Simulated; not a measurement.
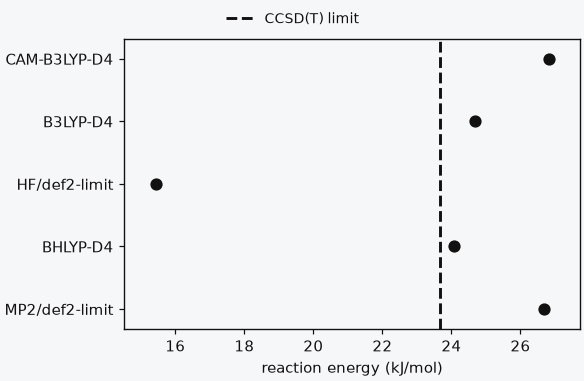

Electronic reaction energy of SiH₃S₂Cl (S[SiH](S)Cl) + SnHCl₂F ([F][SnH]([Cl])[Cl]) → SiH₄S₂ (S[SiH2]S) + SnCl₃F ([F][Sn]([Cl])([Cl])[Cl]) (SMILES in brackets) at several levels (functionals in def2-TZVPP unless a basis is named), isolated molecules at PBE0-D4 triple-zeta geometries, minima by their frequencies, no zero-point or thermal terms. The line is frozen-core CCSD(T) at the basis limit (MP2 extrapolated from triple and quadruple zeta, plus CCSD(T) less MP2 in a smaller set). Core potentials past Kr.

What range do the values span, the line included?

From 15.4 kJ/mol (HF/def2-limit) to 26.8 kJ/mol (CAM-B3LYP-D4).

What do zero-point energy and temperature add?

Zero-point change 1.5 kJ/mol; at 298.15 K and 1 bar the CCSD(T) limit plus thermal terms gives an enthalpy of reaction of 25.8 and a free energy of 27.5 kJ/mol (harmonic PBE0-D4 modes, ideal gas).

Known limits of this run: outer-core shells are correlated without core-valence functions, which makes the correlated values less sure; spin-orbit coupling is left out, and with Sn it can shift these values.
